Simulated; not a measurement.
C₅H₁₂: frequency calculation

The run: frequency calculation of C₅H₁₂, SMILES CC(C)(C)C. Method and program: HF/3-21G, RHF.

The geometry was optimised with HF/3-21G. Figures and captions count atoms from 1; the log counts them from 0 in places.

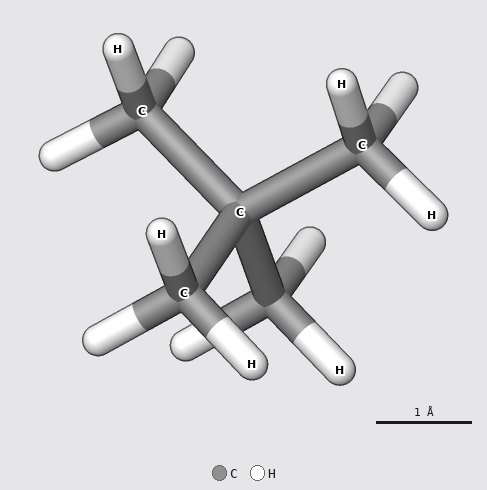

**Figure 1.** The structure as given in the input (stick view, seen at a tilt).

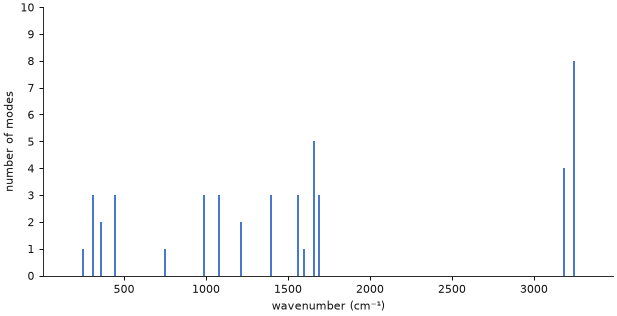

**Figure 2.** Harmonic vibrational wavenumbers from the force constants; neighbouring modes closer than 14 cm⁻¹ are counted in one stick. 45 modes from 247 to 3251 cm⁻¹, none imaginary.

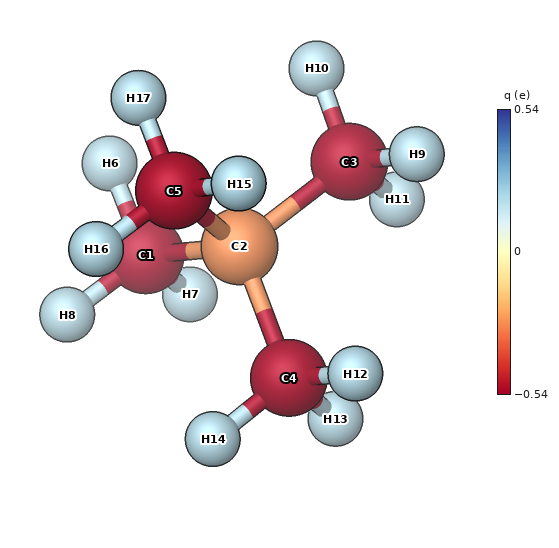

**Figure 3.** Mulliken charges, as the colour of each atom (ball-and-stick view, seen at a tilt; atoms are numbered from 1 in the order of the input; Mulliken charges depend strongly on the basis). By element: C −0.52 to −0.27 and H +0.19 e.

The input that produced these results follows, with the program's output.

Input file
```yaml
crystal:
  periodic: [false, false, false]
  atoms:
    - symbol: C
      position_ang: [-0.378319, 0.303854, -1.461906]
    - symbol: C
      position_ang: [0.000003, 0.000002, 0.000003]
    - symbol: C
      position_ang: [1.429959, 0.502080, 0.275297]
    - symbol: C
      position_ang: [-0.066075, -1.519728, 0.242265]
    - symbol: C
      position_ang: [-0.985568, 0.713796, 0.944346]
    - symbol: H
      position_ang: [-0.337668, 1.371405, -1.653490]
    - symbol: H
      position_ang: [0.305206, -0.190937, -2.144541]
    - symbol: H
      position_ang: [-1.384259, -0.042616, -1.676527]
    - symbol: H
      position_ang: [1.716237, 0.297036, 1.301952]
    - symbol: H
      position_ang: [1.497770, 1.572662, 0.110157]
    - symbol: H
      position_ang: [2.140898, 0.010512, -0.381170]
    - symbol: H
      position_ang: [0.197400, -1.755209, 1.268496]
    - symbol: H
      position_ang: [0.622355, -2.041959, -0.414514]
    - symbol: H
      position_ang: [-1.067208, -1.893918, 0.053236]
    - symbol: H
      position_ang: [-0.735799, 0.512164, 1.981156]
    - symbol: H
      position_ang: [-2.000623, 0.373316, 0.766137]
    - symbol: H
      position_ang: [-0.954319, 1.787549, 0.789112]
basis:
  gaussian:
    orbitals: 3-21G.json
hamiltonian:
  xc: hf
phonons:
  temperatures:
    t_min: 298.15
    t_max: 298.15
    t_step: 1
```

Launched with:
```bash
dft run job.yaml --threads 1 --pin off --max-ram 3480MiB --events-out events.jsonl --progress --plain --runs-dir runs
```

Log
```
Functional definition: HF
  name "HF"
  exchange = exact_x
  correlation = 0
957 factors; integrals over basis functions are off by at most 4.9e-4 eV
mean field evaluation 1: about -5311.0511 eV, gradient 2.8e1 eV
mean field evaluation 2: about -5311.0319 eV, gradient 2.8e1 eV
mean field evaluation 4: about -5313.1903 eV, gradient 2.4e0 eV
mean field evaluation 8: about -5313.2057 eV, gradient 1.0e-2 eV
mean field -5313.20568135 eV, -195.2567073693 hartree, gradient 1.5e-5 eV, S^2 0.000000; 0 other end points of the search recorded, 0 dependent functions left out
the calculation of the forces begins
reference -5313.20568135 eV, -195.2567073693 hartree; 21, 21 occupied and 48, 48 virtual orbitals, 957 factors
these checks for a lower state are left out or cut short: stability, starts, cluster_reference, orbital_swaps, neighbouring_geometries, increment
957 factors; integrals over basis functions are off by at most 4.9e-4 eV
mean field evaluation 16: about -5313.2055 eV, gradient 1.7e-6 eV
mean field -5313.20548796 eV, -195.2567002626 hartree, gradient 1.7e-6 eV, S^2 0.000000; 0 other end points of the search recorded, 0 dependent functions left out
[... from here on the field's lines of each further geometry are left out, up to the last ...]
the calculation of the forces begins
reference -5313.20566043 eV, -195.2567066007 hartree; 21, 21 occupied and 48, 48 virtual orbitals, 957 factors
these checks for a lower state are left out or cut short: stability, starts, cluster_reference, orbital_swaps, neighbouring_geometries, increment
957 factors; integrals over basis functions are off by at most 4.9e-4 eV
mean field -5313.20566102 eV, -195.2567066224 hartree, gradient 1.7e-6 eV, S^2 0.000000; 0 other end points of the search recorded, 0 dependent functions left out
the calculation of the forces begins
reference -5313.20566102 eV, -195.2567066224 hartree; 21, 21 occupied and 48, 48 virtual orbitals, 957 factors
Total energy: -5313.20568135 eV, -195.2567073693 hartree
Atom 0 at    -0.378319     0.303854    -1.461906 Å, force     0.000178    -0.000325    -0.000234 eV/Å
Atom 1 at     0.000003     0.000002     0.000003 Å, force    -0.000085    -0.000045    -0.000053 eV/Å
Atom 2 at     1.429959     0.502080     0.275297 Å, force    -0.000155     0.000370     0.000168 eV/Å
Atom 3 at    -0.066075    -1.519728     0.242265 Å, force    -0.000253    -0.000123    -0.000279 eV/Å
Atom 4 at    -0.985568     0.713796     0.944346 Å, force     0.000339     0.000133     0.000385 eV/Å
Atom 5 at    -0.337668     1.371405    -1.653490 Å, force     0.000059    -0.000569     0.000545 eV/Å
Atom 6 at     0.305206    -0.190937    -2.144541 Å, force    -0.000183     0.000171     0.000437 eV/Å
Atom 7 at    -1.384259    -0.042616    -1.676527 Å, force     0.000518     0.000046     0.000417 eV/Å
Atom 8 at     1.716237     0.297036     1.301952 Å, force    -0.000457    -0.000004    -0.000466 eV/Å
Atom 9 at     1.497770     1.572662     0.110157 Å, force    -0.000232    -0.000472    -0.000010 eV/Å
Atom 10 at     2.140898     0.010512    -0.381170 Å, force    -0.000794     0.000024     0.000221 eV/Å
Atom 11 at     0.197400    -1.755209     1.268496 Å, force    -0.000060     0.000561    -0.000518 eV/Å
Atom 12 at     0.622355    -2.041959    -0.414514 Å, force    -0.000297     0.000558     0.000204 eV/Å
Atom 13 at    -1.067208    -1.893918     0.053236 Å, force     0.000399     0.000396     0.000065 eV/Å
Atom 14 at    -0.735799     0.512164     1.981156 Å, force     0.000025    -0.000036    -0.000498 eV/Å
Atom 15 at    -2.000623     0.373316     0.766137 Å, force     0.000779    -0.000077    -0.000256 eV/Å
Atom 16 at    -0.954319     1.787549     0.789112 Å, force     0.000222    -0.000607    -0.000128 eV/Å
Dipole moment:     0.000001     0.000000     0.000001 e Å
Vibrations: 246.73 309.59 309.60 309.63 359.24 359.27 445.40 445.41 445.43 752.24 990.36 990.38 990.39 1077.34 1077.34 1077.35 1212.66 1212.67 1395.54 1395.54 1395.55 1563.40 1563.40 1563.41 1598.42 1654.79 1654.80 1654.80 1661.60 1661.60 1686.78 1686.78 1686.78 3181.87 3181.88 3181.89 3194.11 3239.85 3239.86 3239.87 3240.85 3240.86 3250.57 3250.59 3250.60 cm⁻¹, zero-point energy 4.657281 eV
```

Key numbers

```json
{"quantity": "outcome", "value": "converged"}
{"quantity": "total energy", "value": "−195.256707 hartree"}
{"quantity": "basis functions", "value": "69"}
{"quantity": "largest force", "value": "0.001 eV/Å"}
{"quantity": "zero-point energy", "value": "0.171152 hartree"}
{"quantity": "dipole moment", "value": "0.00 D"}
{"quantity": "wavenumbers, lowest and highest", "value": "247 and 3251 cm⁻¹"}
{"quantity": "hardware", "value": "1 thread of Intel Xeon @ 2.90GHz (Ice Lake), 16 GiB of memory available, shared host"}
{"quantity": "wall time", "value": "95 s"}
{"quantity": "peak memory", "value": "0.15 GiB"}
```
